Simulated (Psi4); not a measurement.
**Excited-state calculation of AlCl (part 1 of 2)**

- system: AlCl (aluminium monochloride), SMILES [Al][Cl]
- method: EOM-CC2/6-311+G**, RHF (Psi4 1.11)

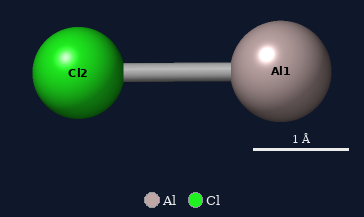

Figure 1. The structure as given in the input (ball-and-stick view, seen at an oblique angle; atoms are numbered from 1 in the order of the input). Sticks mark near contacts.

**Results in brief**

```tsv
quantity	value
outcome	converged
total energy	−701.673144 hartree
SCF energy	−701.491271 hartree
MP2 energy	−701.671306 hartree
basis functions	60
T1 diagnostic	0.014
HOMO of the SCF reference	−9.06 eV
LUMO of the SCF reference	0.57 eV
hardware	1 thread of AMD EPYC (Zen 3), 64 GiB of memory available, shared host
wall time	7.8 s (CPU time 5 s; the host was busy)
peak memory	0.25 GiB
```

**Input (alcl.inp)**
```
memory 1.6 GB

molecule {
  0 1
  Al     0.000000     0.000000     0.000000
  Cl     0.000000     0.000000     2.130113
  symmetry c1
}

set basis 6-311+G**
set reference rhf
set puream true
set scf_type pk
set num_frozen_docc 10
set d_convergence 1e-08
set e_convergence 1e-08
set roots_per_irrep [2]

E, wfn = energy('eom-cc2', return_wfn=True)
```

Launched with:
```bash
psi4 alcl.inp alcl.out -n 1
```

**Output**
```
Psi4 1.11 release

   => Loading Basis Set <=

    Name: 6-311+G**
    Role: ORBITAL
    Keyword: BASIS

         ---------------------------------------------------------
                                   SCF
                              RHF Reference
                        1 Threads,   1525 MiB Core
         ---------------------------------------------------------

  ==> Geometry <==

    Molecular point group: c1
    Full point group: C_inf_v

    Geometry (in Angstrom), charge = 0, multiplicity = 1:

       Center              X                  Y                   Z               Mass
    ------------   -----------------  -----------------  -----------------  -----------------
         AL           0.000000000000     0.000000000000    -1.202375097812    26.981538530000
         CL           0.000000000000     0.000000000000     0.927737902188    34.968852682000

  Running in c1 symmetry.

  Rotational constants: A = ************  B =      0.24394  C =      0.24394 [cm^-1]
  Rotational constants: A = ************  B =   7313.20712  C =   7313.20712 [MHz]
  Nuclear repulsion =   54.902328448335837

  Charge       = 0
  Multiplicity = 1
  Electrons    = 30
  Nalpha       = 15
  Nbeta        = 15

  ==> Algorithm <==

  SCF Algorithm Type is PK.
  DIIS enabled.
  MOM disabled.
  Fractional occupation disabled.
  Guess Type is SAD.
  Energy threshold   = 1.00e-08
  Density threshold  = 1.00e-08
  Integral threshold = 1.00e-12

  ==> Primary Basis <==

  Basis Set: 6-311+G**
    Blend: 6-311+G**
    Number of shells: 28
    Number of basis functions: 60
    Number of Cartesian functions: 62
    Spherical Harmonics?: true
    Max angular momentum: 2

  ==> Integral Setup <==

  Using in-core PK algorithm.
   Calculation information:
      Number of atoms:                   2
      Number of AO shells:              28
      Number of primitives:             51
      Number of atomic orbitals:        62
      Number of basis functions:        60

      Integral cutoff                 1.00e-12
      Number of threads:                 1

  Performing in-core PK
  Using 3350730 doubles for integral storage.
  We computed 73684 shell quartets total.
  Whereas there are 82621 unique shell quartets.

  ==> DiskJK: Disk-Based J/K Matrices <==

    J tasked:                  Yes
    K tasked:                  Yes
    wK tasked:                  No
    Memory [MiB]:             1144
    Schwarz Cutoff:          1E-12

  Minimum eigenvalue in the overlap matrix is 2.8491710090E-03.
  Reciprocal condition number of the overlap matrix is 5.9410208506E-04.
    Using symmetric orthogonalization.

  ==> Pre-Iterations <==

  SCF Guess: Superposition of Atomic Densities via on-the-fly atomic UHF (no occupation information).

   -------------------------
    Irrep   Nso     Nmo
   -------------------------
     A         60      60
   -------------------------
    Total      60      60
   -------------------------

  ==> Iterations <==

                        Total Energy        Delta E     RMS |[F,P]|

   @RHF iter SAD:  -700.92208709172542   -7.00922e+02   0.00000e+00
   @RHF iter   1:  -701.47322525278651   -5.51138e-01   3.46872e-03 ADIIS/DIIS
   @RHF iter   2:  -701.48849282666833   -1.52676e-02   1.38906e-03 ADIIS/DIIS
   @RHF iter   3:  -701.49117626759141   -2.68344e-03   1.42732e-04 ADIIS/DIIS
   @RHF iter   4:  -701.49125716707385   -8.08995e-05   4.74136e-05 DIIS
   @RHF iter   5:  -701.49127006552328   -1.28984e-05   1.18747e-05 DIIS
   @RHF iter   6:  -701.49127099178872   -9.26265e-07   2.25377e-06 DIIS
   @RHF iter   7:  -701.49127102573175   -3.39430e-08   4.41180e-07 DIIS
   @RHF iter   8:  -701.49127102709008   -1.35833e-09   8.63633e-08 DIIS
   @RHF iter   9:  -701.49127102714192   -5.18412e-11   1.50946e-08 DIIS
   @RHF iter  10:  -701.49127102714306   -1.13687e-12   3.58617e-09 DIIS
  Energy and wave function converged.

  ==> Post-Iterations <==

    Orbital Energies [Eh]
    ---------------------

    Doubly Occupied:

       1A   -104.810641     2A    -58.523867     3A    -10.538715
       4A     -8.005994     5A     -8.004611     6A     -8.004611
       7A     -4.930885     8A     -3.240640     9A     -3.239811
      10A     -3.239811    11A     -1.071311    12A     -0.549673
      13A     -0.461689    14A     -0.461689    15A     -0.333097

    Virtual:

      16A      0.020831    17A      0.020831    18A      0.054823
      19A      0.063807    20A      0.087640    21A      0.087640
      22A      0.138595    23A      0.154511    24A      0.154511
      25A      0.157829    26A      0.235919    27A      0.287610
      28A      0.287610    29A      0.322667    30A      0.431345
      31A      0.549406    32A      0.600113    33A      0.600113
      34A      0.638034    35A      0.638034    36A      0.664376
      37A      0.664376    38A      0.801078    39A      0.939336
      40A      0.939336    41A      0.988663    42A      1.163213
      43A      1.163213    44A      1.172871    45A      1.248451
      46A      1.248451    47A      1.556168    48A      2.635633
      49A      2.635633    50A      2.733532    51A      4.648428
      52A      8.698737    53A      8.698737    54A      8.782328
      55A     10.375761    56A     26.708271    57A     26.708271
      58A     27.012040    59A    122.761543    60A    219.231363

    Final Occupation by Irrep:
              A
    DOCC [    15 ]
    NA   [    15 ]
    NB   [    15 ]

  @RHF Final Energy:  -701.49127102714306

   => Energetics <=

    Nuclear Repulsion Energy =             54.9023284483358367
    One-Electron Energy =               -1081.9531073693681265
    Two-Electron Energy =                 325.5595078938893039
    Total Energy =                       -701.4912710271430569

Computation Completed

Properties will be evaluated at   0.000000,   0.000000,   0.000000 [a0]

Properties computed using the SCF density matrix

 Multipole Moments:

 ------------------------------------------------------------------------------------
     Multipole            Electronic (a.u.)      Nuclear  (a.u.)        Total (a.u.)
 ------------------------------------------------------------------------------------

 L = 1.  Multiply by 2.5417464519 to convert [e a0] to [Debye]
 Dipole X            :         -0.0000000            0.0000000           -0.0000000
 Dipole Y            :          0.0000000            0.0000000            0.0000000
 Dipole Z            :         -0.9911967            0.2658241           -0.7253726
 Magnitude           :                                                    0.7253726

 ------------------------------------------------------------------------------------

	total time  =          1 seconds =       0.02 minutes
 MINTS: Wrapper to libmints.

   Calculation information:
      Number of threads:                 1
      Number of atoms:                   2
      Number of AO shells:              28
      Number of SO shells:              28
      Number of primitives:             51
      Number of atomic orbitals:        62
      Number of basis functions:        60

      Number of irreps:                  1
      Integral cutoff                 1.00e-12
      Number of functions per irrep: [  60 ]

 OEINTS: Overlap, kinetic, potential, dipole, and quadrupole integrals
         stored in file 35.

      Computing two-electron integrals...done
      Computed 378711 non-zero two-electron integrals.
        Stored in file 33.

	Wfn Parameters:
	--------------------
	Wavefunction         = CC2
	Number of irreps     = 1
	Number of MOs        = 60
	Number of active MOs = 50
	AO-Basis             = NONE
	Semicanonical        = false
	Reference            = RHF
	Print Level          = 1

	IRREP	# MOs	# FZDC	# DOCC	# SOCC	# VIRT	# FZVR
	-----	-----	------	------	------	------	------
	 A	   60	    10	    5	    0	    45	    0
	Transforming integrals...
	IWL integrals will be deleted.
	(OO|OO)...
	Presorting SO-basis two-electron integrals.
	Sorting File: SO Ints (nn|nn) nbuckets = 1
	Constructing frozen core operators
	Starting first half-transformation.
	Sorting half-transformed integrals.
	First half integral transformation complete.
	Starting second half-transformation.
	Two-electron integral transformation complete.
	(OO|OV)...
	Starting second half-transformation.
	Two-electron integral transformation complete.
	(OO|VV)...
	Starting second half-transformation.
	Two-electron integral transformation complete.
	(OV|OO)...
	Starting first half-transformation.
	Sorting half-transformed integrals.
	First half integral transformation complete.
	Starting second half-transformation.
	Two-electron integral transformation complete.
	(OV|OV)...
	Starting second half-transformation.
	Two-electron integral transformation complete.
	(OV|VV)...
	Starting second half-transformation.
	Two-electron integral transformation complete.
	(VV|OO)...
	Starting first half-transformation.
	Sorting half-transformed integrals.
	First half integral transformation complete.
	Starting second half-transformation.
	Two-electron integral transformation complete.
	(VV|OV)...
	Starting second half-transformation.
	Two-electron integral transformation complete.
	(VV|VV)...
	Starting second half-transformation.
	Two-electron integral transformation complete.
	Frozen core energy     =   -734.41825126351421

	Size of irrep 0 of <ab|cd> integrals:      4.101 (MW) /     32.805 (MB)
	Total:                                     4.101 (MW) /     32.805 (MB)

	Size of irrep 0 of <ia|bc> integrals:      0.456 (MW) /      3.645 (MB)
	Total:                                     0.456 (MW) /      3.645 (MB)

	Size of irrep 0 of tijab amplitudes:       0.051 (MW) /      0.405 (MB)
	Total:                                     0.051 (MW) /      0.405 (MB)

	Nuclear Rep. energy          =     54.90232844833584
	SCF energy                   =   -701.49127102714306
	One-electron energy          =    -38.19577442717672
	Two-electron energy          =     16.22042621521195
	Reference energy             =   -701.49127102714317

	total time  =          1 seconds =       0.02 minutes
            **************************
            *                        *
            *        CCENERGY        *
            *                        *
            **************************

    Nuclear Rep. energy (wfn)     =   54.902328448335837
    SCF energy          (wfn)     = -701.491271027143057
    Reference energy    (file100) = -701.491271027143171
```
